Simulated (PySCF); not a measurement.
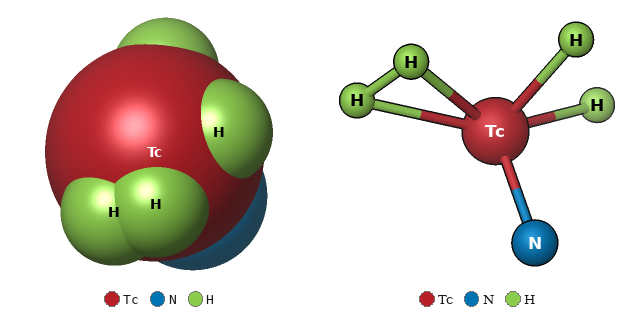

Both panels show the same species.

Charge 0, singlet.

What does the picture show?

The molecule is H₄NTc. This geometry has C1 symmetry.

The parts below concern this one geometry. Atoms keep their numbers from picture to picture. The geometry was computed by an optimisation with PBE0/def2-TZVP with core potentials.

**Geometry**

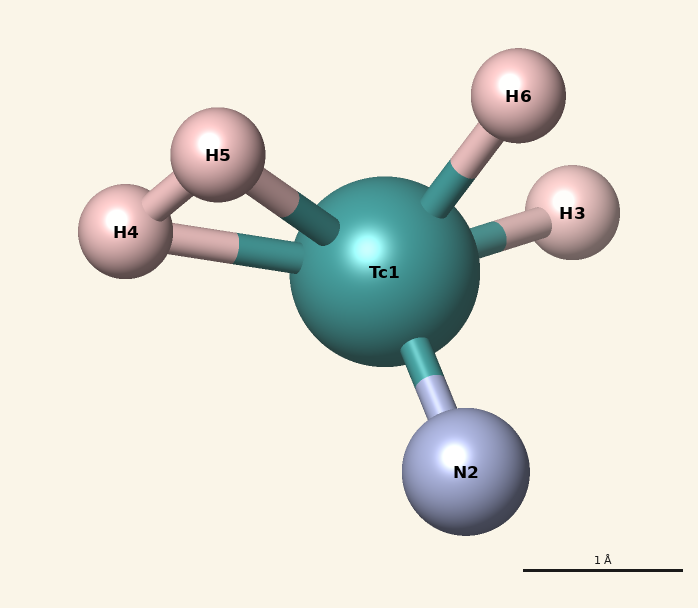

The atoms are numbered.

List the bonds and their lengths.

```
  bond  length (Å)
Tc1–N2       1.582
Tc1–H3       1.678
Tc1–H4       1.773
Tc1–H5       1.728
Tc1–H6       1.614
 H4–H5       0.921
```

**Thermal motion**

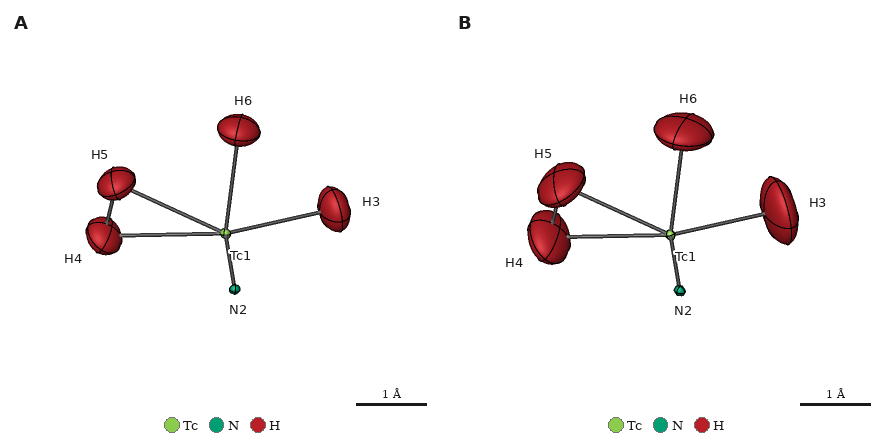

Displacement ellipsoids at the 50 % level, scaled by 1.5, from the internal vibrations of the free molecule (harmonic, no overall translation or rotation; no half-axis is drawn under 0.075 Å). Vibrations computed with RKS-based PBE0, Tc def2-TZVP with ECP28, N def2-TZVP, H def2-TZVP; scalar-relativistic core potentials; density fitting (PySCF 2.14.0). One panel is for 100 K, the other for 900 K.

> Which panel is for 900 K?

B.

> How much does the mean-square displacement of H3 grow, and why?

U_eq goes from 0.0176 to 0.0355 Å², a factor of 2.0. Modes below kT (626 cm⁻¹ at 900 K) grow about in proportion to T, and the lowest lies at 470 cm⁻¹; the mean-square amplitude of a mode is its zero-point value times coth(ħω/2kT), which comes close to 1 only above about 3kT.

**Dipole moment**

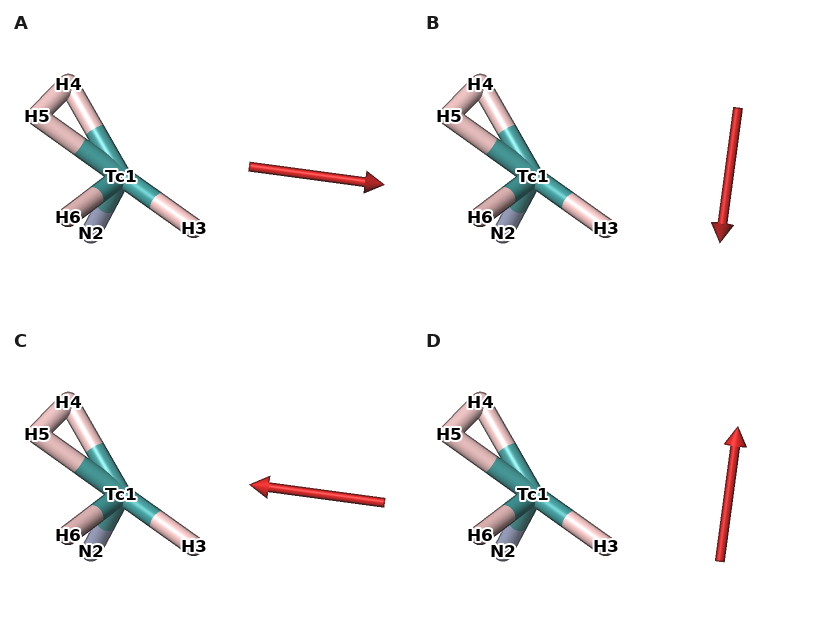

The same molecule four times, each with an arrow. Method: RKS-based PBE0, Tc def2-TZVP with ECP28, N def2-TZVP, H def2-TZVP; scalar-relativistic core potentials; density fitting (PySCF 2.14.0).

> Which arrow points along the dipole moment, from the negative to the positive end?

D. The dipole moment is 3.35 D; it points from the side of N2 to the side of H4 (the outermost atoms at the two ends).

**Vibrations**

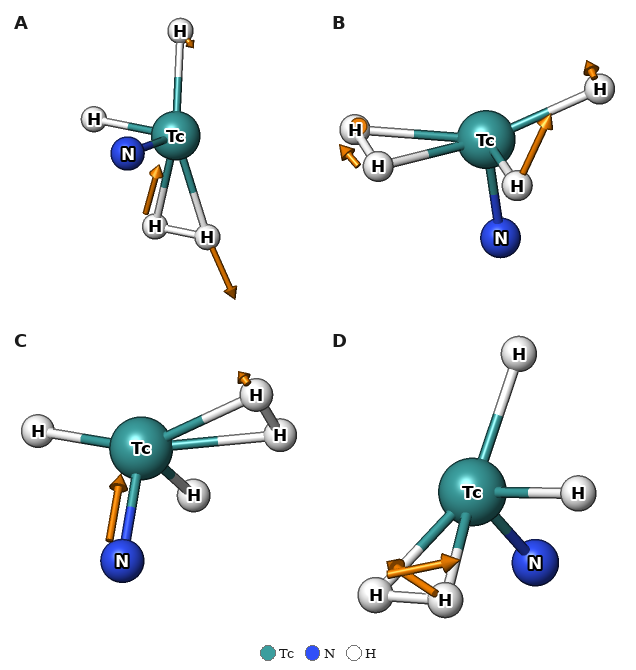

4 normal modes of one molecule or complex, as arrows. Harmonic vibrations computed with RKS-based PBE0, Tc def2-TZVP with ECP28, N def2-TZVP, H def2-TZVP; scalar-relativistic core potentials; density fitting (PySCF 2.14.0) at a stationary point of the same level.

> Match the panels to the wavenumbers 719 cm⁻¹, 1239 cm⁻¹, 1858 cm⁻¹, 2406 cm⁻¹.

A: 1858 cm⁻¹
B: 719 cm⁻¹, angle bending
C: 1239 cm⁻¹, Tc–N stretching
D: 2406 cm⁻¹, H–H stretching

**Charges**

The questions are on atomic polar tensor charges. Properties computed with RKS-based PBE0, Tc def2-TZVP with ECP28, N def2-TZVP, H def2-TZVP; scalar-relativistic core potentials; density fitting (PySCF 2.14.0).

> Which atom carries the highest charge (most positive or least negative)?

Tc1 (0.37 e).

> And the lowest?

N2 (−0.37 e).

List the atomic polar tensor charges.

```tsv
atom	value (e)
Tc1	0.37
N2	−0.37
H3	−0.19
H4	0.04
H5	0.21
H6	−0.06
```

The search tried a few shapes and spins; others may lie lower.

The PySCF run behind this (6 atoms in its input) needed 66 s of wall time on 4 threads (processor not recorded).
